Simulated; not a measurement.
Run report: WH2Cl2OF3, nudged elastic band (part 1 of 2)

WH2Cl2OF3, multiplicity 2, computed with UKS PBE/def2-SVP.

The run did not end well. One setting was made poor on purpose. It belongs to a series of runs on one base structure; here: band between the two ends.

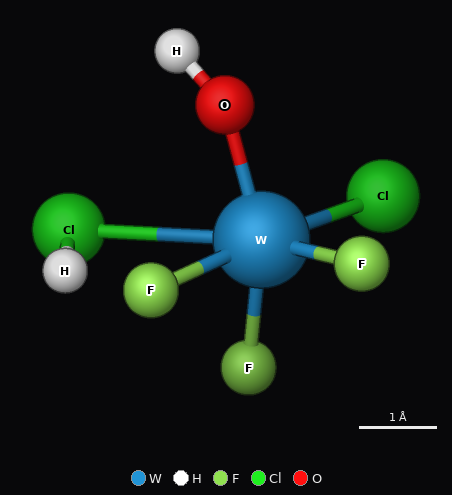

*The structure as given in the input (ball-and-stick view, seen on its broad side). Sticks mark near contacts.*

### What the run reported

```csv
quantity,value
outcome,not converged
"barrier, forward (band not converged)",1.527 eV
"barrier, backward",2.156 eV
hardware,"4 threads of Arm Neoverse V1, 24 GiB of memory available, shared host"
wall time,3.8 min (CPU time 15 min)
peak memory,0.43 GiB
```

The run did not converge: “NEB band did not converge after 3 iterations: max|band force component| = 7.62e0 eV/Å (threshold 5.0e-2); raise `neb.max_iterations` in a new run, which can start from the last band evaluated (`neb.initial_path`, with `crystal.atoms` and `neb.final_atoms` set to its first and last images), add images, or start from endpoints closer to local minima …” Its last values are not results. A deliberately poor setting: few iterations.

### Input file
```yaml
crystal:
  periodic: [false, false, false]
  atoms:
    - { symbol: W, position_ang: [-0.221612, 0.399195, 0.471941] }
    - { symbol: H, position_ang: [1.054384, -1.841135, 0.737186] }
    - { symbol: F, position_ang: [1.642036, -0.263421, 0.641749] }
    - { symbol: F, position_ang: [0.358128, 2.169852, 0.297582] }
    - { symbol: Cl, position_ang: [-2.440579, 0.973489, 0.040673] }
    - { symbol: Cl, position_ang: [-0.171073, -2.402658, 0.793499] }
    - { symbol: F, position_ang: [-0.090088, -0.239428, -1.272481] }
    - { symbol: O, position_ang: [-0.482546, 0.247084, 2.29935] }
    - { symbol: H, position_ang: [-0.703052, -0.384076, 3.007602] }
magnetization:
  spin_polarized: true
  initial_magnetization: 1
basis:
  gaussian: { orbitals: def2-SVP }
hamiltonian:
  xc: pbe
neb:
  order_check: false
  images: 9
  f_tol: 0.05
  max_iterations: 3
  final_atoms:
    - { symbol: W, position_ang: [-0.18498163, 0.00180316, 0.02147441] }
    - { symbol: H, position_ang: [0.77037932, 0.15554717, 2.63792236] }
    - { symbol: F, position_ang: [1.65330982, -0.53243879, 0.21337636] }
    - { symbol: F, position_ang: [0.46014664, 1.68244206, 0.56672811] }
    - { symbol: Cl, position_ang: [-2.33353986, 0.88588325, 0.12444976] }
    - { symbol: Cl, position_ang: [-0.82146285, -2.21265805, 0.4267596] }
    - { symbol: F, position_ang: [-0.23524127, -0.18285465, -1.81962093] }
    - { symbol: O, position_ang: [-0.10494663, -0.10516302, 2.28354634] }
    - { symbol: H, position_ang: [-0.25806557, -1.03365913, 2.56246499] }
  initial_path:
    images:
      - { positions_ang: [[-0.221612, 0.399195, 0.471941], [1.054384, -1.841135, 0.737186], [1.642036, -0.263421, 0.641749], [0.358128, 2.169852, 0.297582], [-2.440579, 0.973489, 0.040673], [-0.171073, -2.402658, 0.793499], [-0.090088, -0.239428, -1.272481], [-0.482546, 0.247084, 2.29935], [-0.703052, -0.384076, 3.007602]] }
      - { positions_ang: [[-0.16644648, 0.31370192, 0.37858444], [0.84167262, -1.4787089, 0.98457639], [1.68569371, -0.29566427, 0.52603031], [0.37657354, 2.09163548, 0.24178262], [-2.40827958, 0.87554978, 0.01858478], [-0.22836931, -2.39468049, 0.63236162], [-0.04932181, -0.1970586, -1.38676154], [-0.39630174, 0.19176867, 2.49617191], [-0.70962296, -0.44764158, 3.12577047]] }
      - { positions_ang: [[-0.11128095, 0.22820884, 0.28522788], [0.62896123, -1.1162828, 1.23196679], [1.72935143, -0.32790754, 0.41031162], [0.39501908, 2.01341895, 0.18598324], [-2.37598015, 0.77761055, -0.00350345], [-0.28566562, -2.38670297, 0.47122423], [-0.00855563, -0.1546892, -1.50104209], [-0.31005747, 0.13645333, 2.69299382], [-0.71619392, -0.51120716, 3.24393894]] }
      - { positions_ang: [[-0.05611543, 0.14271576, 0.19187132], [0.41624985, -0.7538567, 1.47935718], [1.77300914, -0.36015082, 0.29459293], [0.41346462, 1.93520243, 0.13018386], [-2.34368073, 0.67967133, -0.02559167], [-0.34296193, -2.37872546, 0.31008685], [0.03221056, -0.1123198, -1.61532263], [-0.22381321, 0.081138, 2.88981573], [-0.72276488, -0.57477275, 3.36210742]] }
      - { positions_ang: [[-0.0009499, 0.05722269, 0.09851476], [0.20353847, -0.3914306, 1.72674758], [1.81666686, -0.39239409, 0.17887425], [0.43191016, 1.85698591, 0.07438449], [-2.31138131, 0.5817321, -0.04767989], [-0.40025823, -2.37074794, 0.14894947], [0.07297674, -0.0699504, -1.72960318], [-0.13756895, 0.02582266, 3.08663764], [-0.72933584, -0.63833833, 3.48027589]] }
      - { positions_ang: [[0.05421562, -0.02827039, 0.0051582], [-0.00917291, -0.02900451, 1.97413797], [1.86032457, -0.42463736, 0.06315556], [0.45035571, 1.77876938, 0.01858511], [-2.27908188, 0.48379288, -0.06976812], [-0.45755454, -2.36277043, -0.01218791], [0.11374293, -0.027581, -1.84388372], [-0.05132468, -0.02949267, 3.28345955], [-0.7359068, -0.70190391, 3.59844436]] }
      - { positions_ang: [[0.00637617, -0.02225568, 0.00842144], [0.14673753, 0.00790583, 2.10689485], [1.81892162, -0.44619765, 0.09319972], [0.45231389, 1.75950392, 0.12821371], [-2.28997348, 0.56421095, -0.03092454], [-0.5303362, -2.33274795, 0.07560159], [0.04394609, -0.05863573, -1.83903116], [-0.06204907, -0.04462674, 3.08347691], [-0.64033855, -0.76825495, 3.39124849]] }
      - { positions_ang: [[-0.04146328, -0.01624097, 0.01168468], [0.30264798, 0.04481616, 2.23965173], [1.77751867, -0.46775793, 0.12324388], [0.45427208, 1.74023845, 0.23784231], [-2.30086507, 0.64462903, 0.00791904], [-0.60311786, -2.30272548, 0.16339109], [-0.02585075, -0.08969046, -1.83417861], [-0.07277346, -0.05976081, 2.88349427], [-0.54477031, -0.834606, 3.18405261]] }
      - { positions_ang: [[-0.08930273, -0.01022626, 0.01494792], [0.45855843, 0.0817265, 2.37240861], [1.73611572, -0.48931822, 0.15328804], [0.45623027, 1.72097299, 0.34747091], [-2.31175667, 0.7250471, 0.04676261], [-0.67589953, -2.272703, 0.25118059], [-0.09564759, -0.12074519, -1.82932605], [-0.08349785, -0.07489488, 2.68351162], [-0.44920206, -0.90095704, 2.97685674]] }
      - { positions_ang: [[-0.13714218, -0.00421155, 0.01821116], [0.61446887, 0.11863683, 2.50516549], [1.69471277, -0.5108785, 0.1833322], [0.45818846, 1.70170752, 0.45709951], [-2.32264826, 0.80546517, 0.08560619], [-0.74868119, -2.24268052, 0.3389701], [-0.16544443, -0.15179992, -1.82447349], [-0.09422224, -0.09002895, 2.48352898], [-0.35363381, -0.96730809, 2.76966086]] }
      - { positions_ang: [[-0.18498163, 0.00180316, 0.02147441], [0.77037932, 0.15554717, 2.63792236], [1.65330982, -0.53243879, 0.21337636], [0.46014664, 1.68244206, 0.56672811], [-2.33353986, 0.88588325, 0.12444976], [-0.82146285, -2.21265805, 0.4267596], [-0.23524127, -0.18285465, -1.81962093], [-0.10494663, -0.10516302, 2.28354634], [-0.25806557, -1.03365913, 2.56246499]] }
```

Launch command:
```bash
dft run input.yaml --threads 4 --pin off --max-ram 5120MiB --backend cpu --events-out ev --progress --plain --runs-dir out
```

### What the program printed
```
Engine: dft, aarch64-unknown-linux-gnu
Functional definition: PBE
  parameter kappa = 0.804
  parameter beta = 0.06672455060314922
  exchange = pbe_x(kappa = kappa, mu = beta*pi^2/3)
  correlation = pbe_c(beta = beta)
1400 factors; their error is unknown
mean field evaluation 1: about -37062.1172 eV, gradient 5.6e1 eV
mean field evaluation 2: about -36885.4487 eV, gradient 2.0e2 eV
mean field evaluation 4: about -37070.7762 eV, gradient 2.5e1 eV
mean field evaluation 8: about -37072.9445 eV, gradient 6.1e-1 eV
mean field evaluation 16: about -37072.8639 eV, gradient 1.8e-3 eV
mean field evaluation 32: about -37072.2155 eV, gradient 2.0e0 eV
mean field -37072.86386526 eV, -1362.4026181585 hartree, gradient 3.8e-5 eV, S^2 0.752990; 4 other end points of the search recorded, 0 dependent functions left out
the calculation of the forces begins
reference -37072.86393498 eV, -1362.4026207207 hartree; 43, 42 occupied and 91, 92 virtual orbitals, 1400 factors
1400 factors; their error is unknown
mean field evaluation 64: about -37073.4935 eV, gradient 1.7e-5 eV
mean field -37073.49351335 eV, -1362.4257572990 hartree, gradient 1.0e-5 eV, S^2 0.753056; 6 other end points of the search recorded, 0 dependent functions left out
[... from here on the field's lines of each further geometry are left out, up to the last ...]
NEB iter   1: max|band force component| = 5.127e1 eV/Å  barrier→ = 7.0957 eV  barrier← = 7.7253 eV  Δτ_max = 0.2000 Å  (2458 SCF iters)
NEB iter   2: max|band force component| = 1.129e1 eV/Å  barrier→ = 2.2111 eV  barrier← = 2.8408 eV  Δτ_max = 0.2000 Å  (634 SCF iters)
the calculation of the forces begins
reference -37072.61327871 eV, -1362.3934092726 hartree; 43, 42 occupied and 91, 92 virtual orbitals, 1400 factors
these checks for a lower state are left out or cut short: starts, cluster_reference, orbital_swaps, neighbouring_geometries, increment
1400 factors; their error is unknown
mean field -37073.38268120 eV, -1362.4216842929 hartree, gradient 1.4e-5 eV, S^2 0.753168; 0 other end points of the search recorded, 0 dependent functions left out
the calculation of the forces begins
reference -37073.38275190 eV, -1362.4216868910 hartree; 43, 42 occupied and 91, 92 virtual orbitals, 1400 factors
NEB iter   3: max|band force component| = 7.619e0 eV/Å  barrier→ = 1.5268 eV  barrier← = 2.1564 eV  Δτ_max = 0.2000 Å  (478 SCF iters)
```

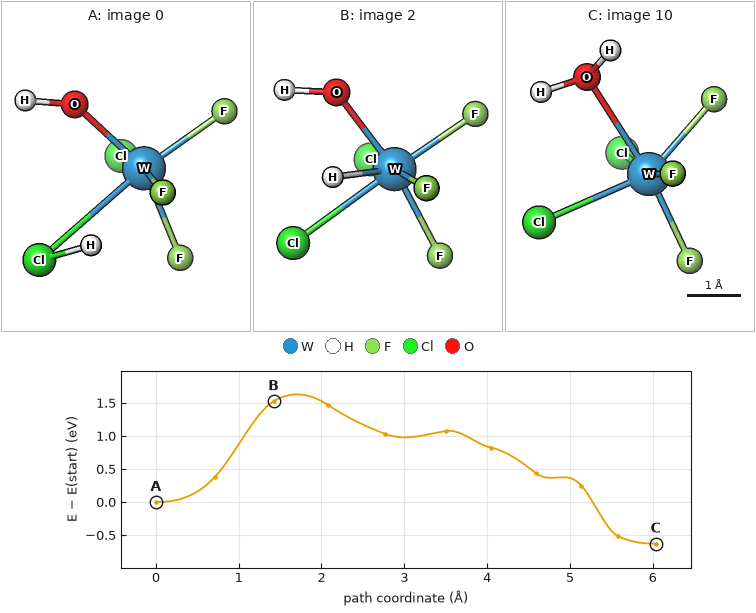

*Images of the last band (counted from 0; ball-and-stick, seen at a tilt) above the energy along the path; the line is a cubic interpolation that uses the forces.*

The highest image is number 2, 1.527 eV above the start and 2.156 eV above the end; the end lies 0.630 eV below the start. A further maximum stands at image 5, 1.076 eV from the start. The path is 6.03 Å long. The band had not converged after 3 iterations.
